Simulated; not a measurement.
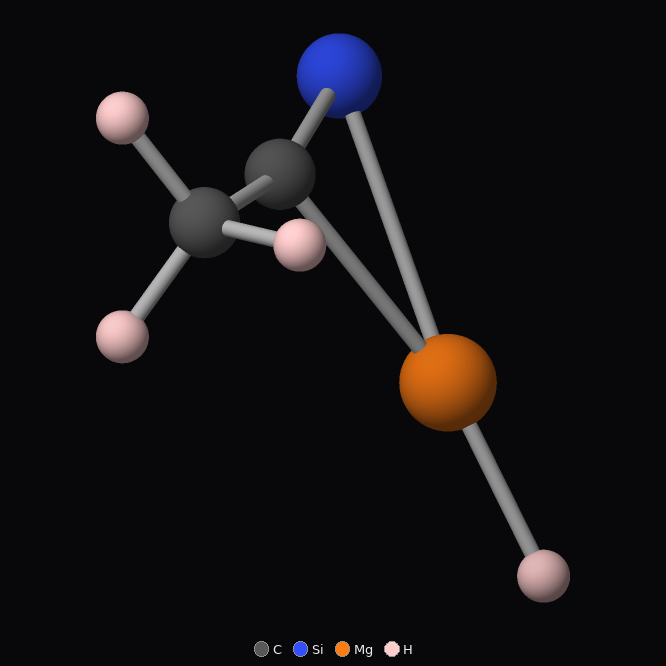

The computed structure is the end point of a PBE-D4/def2-SVP optimisation. No frequency run is at hand to confirm it as a minimum. Method: RKS PBE-D4/def2-SVP.

Give the dispersion correction at this level.

−17.1 kJ/mol.

What is the dipole moment?

1.34 D.

Run time: the run behind this (8 atoms in its input) took 34 s (wall time) on 2 threads of Intel Xeon Platinum 8175M. The host was shared, so the time is rough. The program was a development build.
